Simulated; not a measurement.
## Single-point calculation of ThSi$_{2}$

System: ThSi$_{2}$ (C2/m, 6 atoms in the cell).
Method: DFT PBEsol, scalar-relativistic, plane waves, PAW, no spin polarisation.

The structure was built on a prototype by a generator; it need not be a known phase. Figures and captions count atoms from 1; the log counts them from 0 in places.

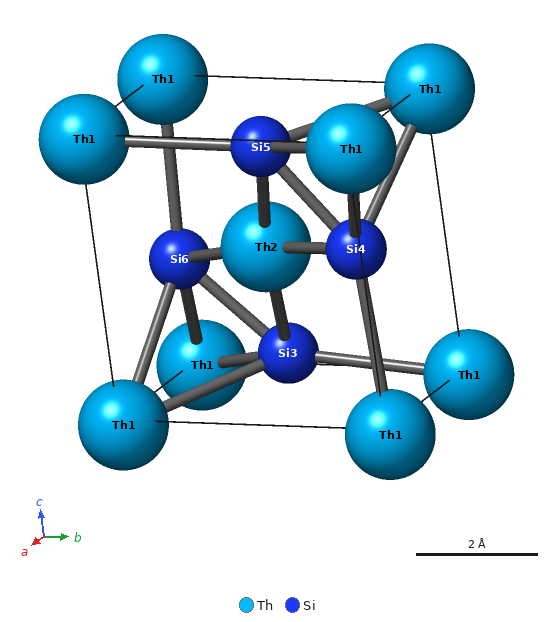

Fig. 1: The structure (ball-and-stick view of the cell of the calculation, seen slightly off an axis; atoms are numbered from 1 in the order of the input). Near neighbours in the crystal (not all of them lie inside the picture): Th has 12 Si at 3.08 to 3.20 Å; Si has 3 Si at 2.33 to 2.40 Å and 6 Th at 3.08 to 3.20 Å.

## Input file
```yaml
crystal:
  lattice:
    - [4.0926264803, 0.0, 0.0]
    - [2.0463132401, -3.5443185001, -4.1174272388]
    - [2.0463132402, 3.5443185001, -4.1174272388]
  atoms:
    - { symbol: Th, position: [1.000069058, 1.017000514, -0.01713863] }
    - { symbol: Th, position: [0.499930942, 0.482999486, 0.51713863] }
    - { symbol: Si, position: [0.2415981152, 0.4276360408, 0.0891677287] }
    - { symbol: Si, position: [0.7584018848, 0.9056972926, 0.5774989379] }
    - { symbol: Si, position: [0.7415981152, 0.5943027074, 0.9225010621] }
    - { symbol: Si, position: [0.2584018848, 0.0723639592, 0.4108322713] }
basis:
  ecutwfc: 420
kpoints:
  mp_grid: { grid: [12, 12, 12] }
hamiltonian:
  xc: pbesol
scf:
  occupations: { method: gaussian, width: 0.15 }
output:
  forces: true
  stress: true
  eigenvalues: true
```

Hardware: 4 threads of Arm Neoverse V2, 24 GiB of memory available, shared host.

Command:
```bash
dft run input.yaml --threads 4 --pin off --max-ram 10240MiB --backend cpu --events-out ev --progress --plain --runs-dir out
```

## Log
```
Engine: dft, aarch64-unknown-linux-gnu
Pseudopotentials: kind: paw
Pseudopotential: Th, paw, valence charge 12, recommended cutoff 420 eV (normal), Th.paw
Pseudopotential: Si, paw, valence charge 4, recommended cutoff 420 eV (normal), Si.paw
Functional definition: PBEsol
  exchange = pbesol_x
  correlation = pbesol_c
Crystal: 6 atoms, lattice volume = 119.451 Å³
Basis set: ecut = 420 eV, 2373 PW (Γ), exchange–correlation on 60×80×80 points (8 copies of the dense FFT grid, shifted against one another)
Bands: 26, of which v1, the nominal top of the filled ones, is band 20 counted from 1 (19 counted from 0)
Symmetry: 4 space group operations
Space group: C2/m (ITA 12), of the structure as read, at distance tolerance 4.9e-5 Å
k-points: 476 of 1728
Non-local potential: Th, projectors of the file, l = 0: 3, l = 1: 2, l = 2: 2, l = 3: 3
Non-local potential: Si, projectors of the file, l = 0: 2, l = 1: 2, l = 2: 2
PAW form: soft (Blöchl's): semilocal exchange-correlation on the pseudo side does not see the compensation charge
PAW frozen core: Th, regenerated for the run's functional, and the local potential with it (the file was generated under x = pbe(κ = 0.804, μ = 0.2195149727645171), c = pbe(β = 0.06672455060314922))
PAW frozen core: Si, regenerated for the run's functional, and the local potential with it (the file was generated under x = pbe(κ = 0.804, μ = 0.2195149727645171), c = pbe(β = 0.06672455060314922))
PAW one-centre angular grid: Th, 590 points (default); XC on 64 Gauss nodes
PAW one-centre angular grid: Si, 110 points (default); XC on 64 Gauss nodes
Initial density: superposition of atomic densities (neutral atoms: chi_scale 0, normalization atom), corrected by the library's trained network
Initial wavefunctions: pseudopotential atomic-orbital guess
Functional: x = pbesol(κ = 0.804, μ = 0.12345679012345678), c = pbesol(β = 0.046)
SCF iter   1: F=—  HF=-28602.235654 eV  |F-HF|=—  |Δ(HF+E_count)|=         —  Δρ=3.88e-3  dr2=2.55e-2  ethr=1.77e-3  ⟨swp⟩=7.1  Hψ=64210  notcnv=0
preconditioner: auto → Kerker (q_TF=auto, 2.274 Å⁻¹)  [metal: Δε(μ)=0.002 eV  Ē_g=10.040 eV  σ=0.150 eV  W_gap=0.01  n_scr=16 (ndim 8)  ℏωp=20.4 eV  f_vac=0.000  D(μ)=3.14/eV (n_scr^D=16)]
SCF iter   2: F=—  HF=-28602.231084 eV  |F-HF|=—  |Δ(HF+E_count)|=   4.57e-3  Δρ=2.29e-3  dr2=8.66e-3  ethr=6.38e-5  ⟨swp⟩=2.1  Hψ=20683  notcnv=0
SCF iter   3: F=—  HF=-28602.228730 eV  |F-HF|=—  |Δ(HF+E_count)|=   2.35e-3  Δρ=3.77e-4  dr2=3.03e-4  ethr=2.17e-5  ⟨swp⟩=2.1  Hψ=16605  notcnv=0
SCF iter   4: F=—  HF=-28602.228639 eV  |F-HF|=—  |Δ(HF+E_count)|=   9.16e-5  Δρ=1.01e-4  dr2=1.07e-5  ethr=7.58e-7  ⟨swp⟩=2.1  Hψ=17753  notcnv=0
SCF iter   5: F=—  HF=-28602.228633 eV  |F-HF|=—  |Δ(HF+E_count)|=   5.69e-6  Δρ=1.33e-5  dr2=2.64e-7  ethr=2.69e-8  ⟨swp⟩=2.3  Hψ=21135  notcnv=0
SCF iter   6: F=-28602.228633 eV  HF=-28602.228633 eV  |F-HF|=1.34e-8  |Δ(HF+E_count)|=   1.65e-8  Δρ=2.73e-6  dr2=1.84e-8  ethr=2.50e-10  ⟨swp⟩=10.3  Hψ=62748  notcnv=0
SCF 1 converged in 6 iterations: F = -28602.228633 eV  dr2 = 1.84e-8
  greatest PAW one-centre occupation: 0.978 electrons in one spin orbital (limit 2), on the Th atom at site 1 (counted from 0), in its partial waves of l = 0
```

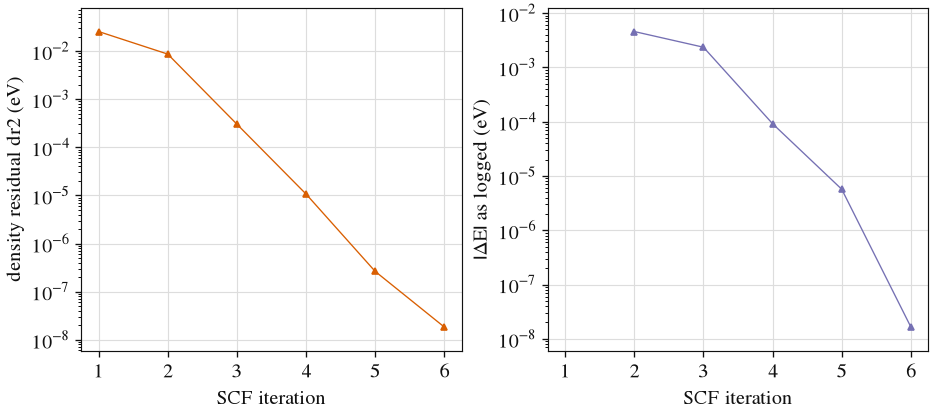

Fig. 2: Convergence of the self-consistent field: density residual dr2 and size of the energy change against the SCF iteration. The residual falls at every step.

```
SCF converged after 6 iterations
Free energy (F): -28602.228633 eV
Harris-Foulkes:  -28602.228633 eV  (|F-HF|=1.34e-8)
Internal energy: -28602.193331 eV  (E = F + TS)
E sigma→0 (E₀):  -28602.210982 eV
Entropy (-TS):   -0.035302 eV (-5.884 meV/atom)
Fermi energy:    13.472755 eV
--- Per-component energies (eV) ---
  E_band       = 64.851444
  E_kinetic    = 623.193477
  E_local      = -700.588396  (includes V_loc(G=0)·N_el)
  E_nonlocal   = 424.340031
  E_hartree    = 187.539464
  E_xc         = -997.048008
  E_vxc        = -551.376299  (∫ρ·V_xc dr)
  E_paw        = -25744.327773  (= ΣΔE_a)
  E_vpaw       = -105.798176  (= ΣTr[D̂ρ^β])
  E_aug_tail   = 0.000023  (compensation charges beyond the density's cutoff)
  E_ewald      = -2395.703049
  E_core_change = 0.400900  (= ΣΔE_core)
  E_smearing   = -0.035302  (= −TS)
  E_closure    = -0.000000  (closes the sum)
  Σ components = -28602.228633   (vs F -28602.228633, Δ=0.00e0)
--- Forces (eV/Å), atoms counted from 1 ---
  atom   1  Th     0.00000000     0.70087220    -0.06281042
  atom   2  Th    -0.00000000    -0.70087220     0.06281042
  atom   3  Si     0.00000000     0.25823388     0.04630771
  atom   4  Si    -0.00000000    -0.22677576    -0.04248509
  atom   5  Si     0.00000000     0.22677576     0.04248509
  atom   6  Si    -0.00000000    -0.25823388    -0.04630771
  max |Σ_I F_I| component: 0.00e0 eV/Å
--- Stress (GPa, compression-positive) ---
       -0.251687       0.000000      -0.000000
        0.000000       0.776834      -0.115407
       -0.000000      -0.115407      -0.055975
  P = ⅓ Tr σ = 0.1564 GPa (1.564 kbar)
--- Band table (eV; the first three rows and the last of 476) ---
  k-point 0: bands = ["-25.8530", "-25.8006", "-4.2899", "-4.2483", "-3.8587", "-3.7351", "-3.6113", "-3.6033", "1.5734", "3.4737", "6.2526", "8.7400", "9.7262", "9.8994", "9.9018", "11.1344", "11.4785", "11.5479", "11.9664", "13.2889", "13.7769", "13.7967", "15.2313", "15.2689", "15.3166", "15.6400"]
  k-point 1: bands = ["-25.8523", "-25.8013", "-4.2841", "-4.2466", "-3.8716", "-3.7346", "-3.6185", "-3.6126", "1.6352", "3.4891", "6.2664", "8.7720", "9.7130", "9.7629", "9.9131", "10.9700", "11.5552", "11.7625", "11.9520", "13.1988", "13.6950", "13.7572", "15.1889", "15.1963", "15.2901", "15.6110"]
  k-point 2: bands = ["-25.8501", "-25.8034", "-4.2719", "-4.2357", "-3.9088", "-3.7333", "-3.6599", "-3.6162", "1.8121", "3.5220", "6.3178", "8.8657", "9.3150", "9.8511", "9.9390", "10.6776", "11.4962", "11.9800", "12.2224", "13.0317", "13.5944", "13.6530", "14.9533", "15.1099", "15.1906", "15.5438"]
  k-point 475: bands = ["-25.8113", "-25.8112", "-4.3913", "-4.3874", "-4.0007", "-3.9906", "-3.7434", "-3.7432", "3.9386", "4.0879", "5.4302", "5.4666", "9.2093", "9.2752", "10.7775", "10.7801", "11.2529", "11.2882", "11.8699", "11.9309", "15.1055", "15.1081", "15.2132", "15.2175", "15.7917", "15.8166"]
```

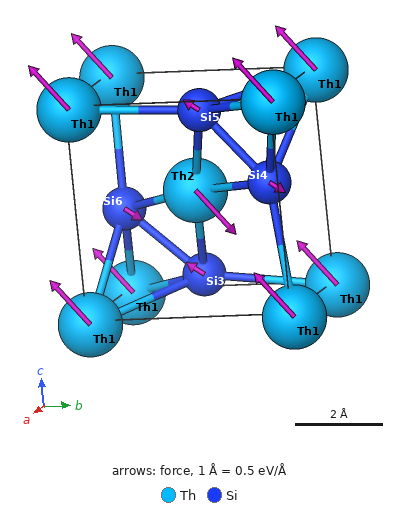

Fig. 3: Forces on the atoms as pink arrows (ball-and-stick view of the cell of the calculation, seen slightly off an axis; atoms are numbered from 1 in the order of the input). The largest act on Th1, Th2 (0.70 eV/Å); Si3, Si6 (0.26 eV/Å); Si4, Si5 (0.23 eV/Å). The geometry is not a stationary point of this energy.

## Results in brief

- outcome: converged
- space group (tolerance 0.01 Å): C2/m (12)
- electrons treated: 40
- free energy: −28602.2286 eV
- Fermi energy: 13.473 eV
- gap on the k-point mesh: none (metallic)
- pressure: 0.16 GPa
- largest force (length of the vector): 0.704 eV/Å
- wall time: 22 s (CPU time 87 s)
- peak memory: 1.3 GiB

Spin–orbit coupling is left out, which matters for Th.
